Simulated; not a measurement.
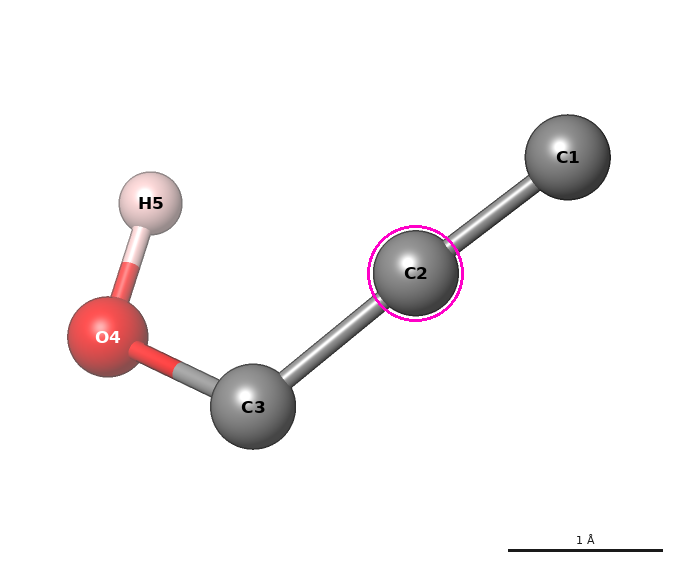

Orthographic view. Depth is shown by fading: the farther an atom, the more it takes the colour of the background. The species has charge −1 and is a spin singlet. The computed structure is the end point of a PBE0-D4/def2-TZVPD optimisation. No frequency run is at hand to confirm it as a minimum.

**Which atoms are bonded to the circled atom?**

The circled atom is C2; it is bonded to C1, C3.

**Of C3 and O4, which is nearer the viewer?**

C3; the bond to O4 points away from the viewer, so it looks shorter than its 1.35 Å.

**What is the shortest path along bonds from the circled atom to H5?**

C2–C3–O4–H5, 3 bonds; through space the two are 2.23 Å apart.

**Which two atoms are farthest apart in space?**

C1 and O4, 3.41 Å.

Run time: the PBE0-D4/def2-TZVPD run behind this (5 atoms in its input) took 17 s of wall time on 2 threads of Arm Neoverse V1. The host was shared, so the time is rough. The program was a development build.
